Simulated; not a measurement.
## Abstraction of H: CH7FSi2 + C2H5Sn → CH6FSi2 + C2H6Sn

Species: CH7FSi2 `F[SiH2]C[SiH3]`, singlet; C2H5Sn `C=[CH][SnH2]`, doublet; CH6FSi2 `F[SiH2]C[SiH2]`, doublet; C2H6Sn `C=[CH][SnH3]`, singlet. A radical takes H: the energy is the difference in strength between the Si–H bond broken and the Sn–H bond made.

Shapes, held fixed at every level: PBE0-D4/def2-TZVP. Flexible molecules stand in one conformer, not always the lowest. Programs: an electronic-structure code. Electronic energies: no zero-point or thermal term.

```csv
level,kind,ΔE (kJ/mol),less CCSD(T)/def2-TZVPP,core time (sum over the molecules)
HF/def2-TZVPP,Hartree–Fock,+73.3,+2.6,–
PBE-D4/def2-TZVPP,GGA,+71.2,+0.5,28 s
r2SCAN-D4/def2-TZVPP,meta-GGA,+72.4,+1.7,56 s
wB97M-V/def2-TZVPP,range-separated hybrid,+81.1,+10.4,2 min
B2PLYP/def2-TZVPP,double hybrid,+76.2,+5.5,56 s
CCSD/def2-TZVPP,coupled cluster or CI,+71.3,+0.6,–
CCSD(T)/def2-TZVPP,coupled cluster or CI,+70.7,0.0,66 min
```

The highest level, CCSD(T)/def2-TZVPP, gives ΔE = +70.7 kJ/mol; the levels span +70.7 to +81.1. The column of differences is taken from that level and isn't an error. No measured value is set beside it here. Spin contamination: C2H5Sn (⟨S²⟩ up to 0.83). Open shells run unrestricted. For atoms past krypton def2 sets carry core potentials with scalar relativity. Outer-core shells of Sn are correlated in most correlated rows, in sets that cover them unevenly. Core time is wall time times threads, on shared x86 and Arm servers, and rough.

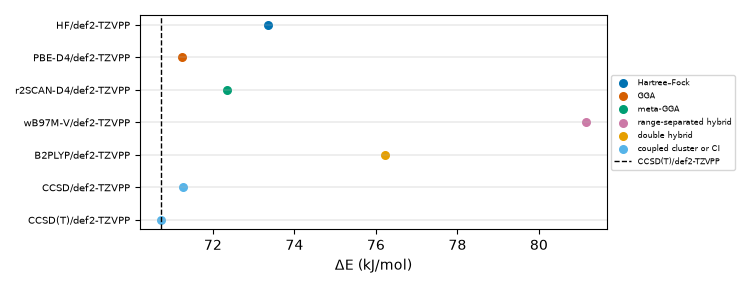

The values of the table, level by level.

Time and hardware: 23 timed runs behind this (inputs of 8 to 11 atoms) took 0.9 s to 14 min of wall time each (median 6 s), on 2 to 4 threads of Arm Neoverse V2 (where recorded). Of these: PBE-D4/def2-TZVPP single point (4 runs, 8 to 11 atoms), 0.9 to 3.2 s each; PBE0-D4/def2-TZVP vibrational analysis (3 runs, 8 to 10 atoms), 28 s to 2 min each. Each time covers all that its run computed. Some hosts were shared, and the program was a development build.
